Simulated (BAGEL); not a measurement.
# C2H2F2 (SMILES F/C=C\F) at B3LYP/6-31G(d) (density fitting with qzvpp-jkfit, spherical functions)

Aim: the energy change on altering one bond length of C2H2F2 at B3LYP/6-31G* (density fitting with qzvpp-jkfit, spherical functions), from 2 runs. 

The calculation is run with BAGEL 1.2.2.

2 further runs of the same task are left out: 2 set aside as unsound or not needed.

### 1 Starting point

C2H2F2 has 6 atoms, charge 0, and is taken as a singlet. SMILES: `F/C=C\F`. The shape is that of a GFN2-xTB optimisation.

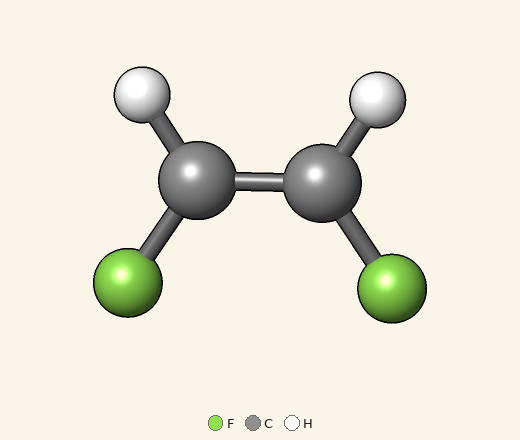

The structure, seen from a chosen angle (fluorine green, carbon grey, hydrogen white).

### 2 The energy at B3LYP/6-31G(d) (density fitting with qzvpp-jkfit, spherical functions)

File calc.json:

```json
{ "bagel" : [

{
  "title" : "molecule",
  "basis" : "6-31gs.json",
  "df_basis" : "qzvpp-jkfit",
  "angstrom" : "true",
  "geometry" : [
    { "atom" : "F", "xyz" : [    0.192360,   -0.836360,   -1.520840 ] },
    { "atom" : "C", "xyz" : [    0.405210,    0.027280,   -0.525710 ] },
    { "atom" : "C", "xyz" : [   -0.327390,    0.076410,    0.572410 ] },
    { "atom" : "F", "xyz" : [   -1.362570,   -0.733090,    0.808990 ] },
    { "atom" : "H", "xyz" : [    1.239650,    0.687180,   -0.705780 ] },
    { "atom" : "H", "xyz" : [   -0.147270,    0.778580,    1.370930 ] }
  ]
},
{ "title" : "ks", "xc_func" : "b3lyp" },
{ "title" : "print", "file" : "orbitals.molden", "orbitals" : "true" }

]}
```

The basis set 6-31G* is read from a file made from the Basis Set Exchange's data (not shown).

Command:

```bash
$ BAGEL_NUM_THREADS=1 BAGEL calc.json > calc.out
```

The program printed:

```text
* using 1 threads per process

  ===============================================================
  ===============================================================

  *** Geometry ***

  { "atom" : "F", "xyz" : [      0.363508,     -1.580491,     -2.873971 ] },
  { "atom" : "C", "xyz" : [      0.765736,      0.051552,     -0.993448 ] },
  { "atom" : "C", "xyz" : [     -0.618677,      0.144394,      1.081698 ] },
  { "atom" : "F", "xyz" : [     -2.574884,     -1.385339,      1.528770 ] },
  { "atom" : "H", "xyz" : [      2.342599,      1.298582,     -1.333731 ] },
  { "atom" : "H", "xyz" : [     -0.278300,      1.471303,      2.590682 ] },

  Number of auxiliary basis functions:      340

  Since a DF basis is specified, we compute 2- and 3-index integrals:
    o Being stored without compression. Storage requirement is 0.010 GB

  Number of basis functions:       60
  Number of electrons      :       32

    * METHOD: MOLECULE                             0.09

  *** Kohn-Sham DFT ***

    * Removing 9591 points whose weight is below 1.00e-10
    * Grid points: 79845

  === Nuclear Repulsion ===
   113.6076176876

       - DIIS with orbital gradients will be used.

  === KS iteration (b3lyp / 6-31gs.json) ===
      0       -254.44468498          0.16111772           0.15
      1       -233.96689222          0.24209343           0.14
      2       -247.61489851          0.20049639           0.15
      3       -275.09000975          0.08790000           0.14
      4       -276.79908500          0.03323849           0.14
      5       -277.03019540          0.00542131           0.14
      6       -277.03637262          0.00135640           0.14
      7       -277.03673833          0.00078964           0.14
      8       -277.03689897          0.00022084           0.15
      9       -277.03691220          0.00002172           0.15
     10       -277.03691226          0.00001349           0.15
     11       -277.03691230          0.00000193           0.14
     12       -277.03691230          0.00000059           0.14
     13       -277.03691230          0.00000033           0.14
     14       -277.03691230          0.00000004           0.15
     15       -277.03691230          0.00000003           0.14
     16       -277.03691230          0.00000001           0.14
    * SCF iteration converged.

    * Permanent dipole moment:
           (   -0.462865,    -0.620272,    -0.280668) a.u.

    * METHOD: KS                                   2.74

    * METHOD: PRINT                                0.01

  ===============================================================
```

It took 3 s on 1 thread of Arm Neoverse V1, shared host; peak memory 0.24 GiB.

### 3 The distorted shape at the same level

File job.json:

```json
{ "bagel": [

{
  "title": "molecule",
  "basis": "6-31gs.json",
  "df_basis": "qzvpp-jkfit",
  "angstrom": true,
  "geometry": [
    { "atom": "F", "xyz": [    0.412156,   -0.851100,   -1.850299 ] },
    { "atom": "C", "xyz": [    0.625006,    0.012540,   -0.855169 ] },
    { "atom": "C", "xyz": [   -0.327390,    0.076410,    0.572410 ] },
    { "atom": "F", "xyz": [   -1.362570,   -0.733090,    0.808990 ] },
    { "atom": "H", "xyz": [    1.459446,    0.672440,   -1.035239 ] },
    { "atom": "H", "xyz": [   -0.147270,    0.778580,    1.370930 ] }
  ]
},
{ "title": "ks", "xc_func": "b3lyp" },
{ "title": "print", "file": "orbitals.molden", "orbitals": true }

]}
```

The basis set 6-31G* is read from a file made from the Basis Set Exchange's data (not shown).

Command:

```bash
$ BAGEL_NUM_THREADS=1 BAGEL job.json > job.out
```

The program printed:

```text
* using 1 threads per process

  ===============================================================
  ===============================================================

  *** Geometry ***

  { "atom" : "F", "xyz" : [      0.778862,     -1.608346,     -3.496558 ] },
  { "atom" : "C", "xyz" : [      1.181090,      0.023697,     -1.616035 ] },
  { "atom" : "C", "xyz" : [     -0.618677,      0.144394,      1.081698 ] },
  { "atom" : "F", "xyz" : [     -2.574884,     -1.385339,      1.528770 ] },
  { "atom" : "H", "xyz" : [      2.757953,      1.270727,     -1.956318 ] },
  { "atom" : "H", "xyz" : [     -0.278300,      1.471303,      2.590682 ] },

  Number of auxiliary basis functions:      340

  Since a DF basis is specified, we compute 2- and 3-index integrals:
    o Being stored without compression. Storage requirement is 0.010 GB

  Number of basis functions:       60
  Number of electrons      :       32

    * METHOD: MOLECULE                             0.10

  *** Kohn-Sham DFT ***

    * Removing 8865 points whose weight is below 1.00e-10
    * Grid points: 80571

  === Nuclear Repulsion ===
   104.4450164183

       - DIIS with orbital gradients will be used.

  === KS iteration (b3lyp / 6-31gs.json) ===
      0       -255.68865003          0.15218589           0.15
      1       -236.45551425          0.22767076           0.14
      2       -248.06557735          0.17974222           0.14
      3       -273.48749372          0.12270632           0.14
      4       -276.87035292          0.01877193           0.14
      5       -276.84102101          0.02066072           0.14
      6       -276.85649384          0.01785525           0.14
      7       -276.93917930          0.00504407           0.14
      8       -276.94615879          0.00108719           0.14
      9       -276.94626316          0.00086541           0.14
     10       -276.94642881          0.00007712           0.14
     11       -276.94642899          0.00006327           0.14
     12       -276.94643012          0.00000279           0.14
     13       -276.94643012          0.00000430           0.14
     14       -276.94643012          0.00000045           0.14
     15       -276.94643012          0.00000023           0.15
     16       -276.94643012          0.00000006           0.14
     17       -276.94643012          0.00000002           0.15
     18       -276.94643012          0.00000001           0.15
     19       -276.94643012          0.00000001           0.15
    * SCF iteration converged.

    * Permanent dipole moment:
           (   -0.429772,    -0.575705,    -0.260213) a.u.

    * METHOD: KS                                   3.16

    * METHOD: PRINT                                0.01

  ===============================================================
```

Run time: 3.6 s. Hardware: 1 thread of Arm Neoverse V1, shared host; peak memory 0.25 GiB.

### 4 What came out

Level: B3LYP/6-31G* (density fitting with qzvpp-jkfit, spherical functions).

```
                                                         quantity          value
                                        first shape: total energy  -277.03691 Eh
                                       first shape: dipole moment         2.09 D
                                         first shape: HOMO energy       -6.90 eV
                                         first shape: LUMO energy        0.74 eV
                                       first shape: HOMO–LUMO gap        7.64 eV
                                    distorted shape: total energy  -276.94643 Eh
                                   distorted shape: dipole moment         1.94 D
                                     distorted shape: HOMO energy       -5.71 eV
                                     distorted shape: LUMO energy       -1.15 eV
                                   distorted shape: HOMO–LUMO gap        4.56 eV
energy change with the C2–C3 bond stretched from 1.321 to 1.717 Å       2.462 eV
```

What this shows: With the C2–C3 bond stretched from 1.321 to 1.717 Å the energy rises by 2.46 eV (57 kcal/mol). The first shape isn't relaxed at this level, so the change isn't measured from a minimum.
